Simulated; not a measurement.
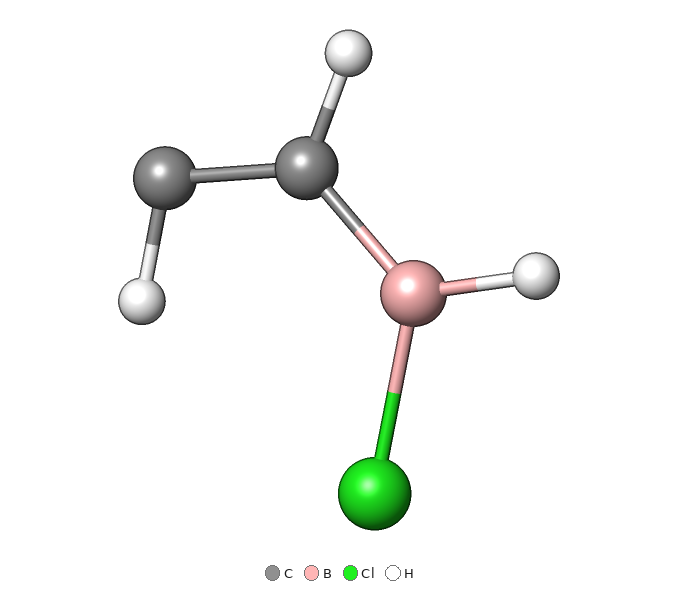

The species has charge −1 and is a spin singlet. The computed structure is the end point of a PBE0-D4/def2-TZVPD optimisation. No frequency run is at hand to confirm it as a minimum. Properties computed with RKS PBE0-D4/def2-TZVPD.

### Estimate the dispersion correction.

−13.0 kJ/mol.

Cost: the PBE0-D4/def2-TZVPD run behind this (7 atoms in its input) took 25 s of wall time on 2 threads of Arm Neoverse V2. The host was shared, so the time is rough. The program was a development build.
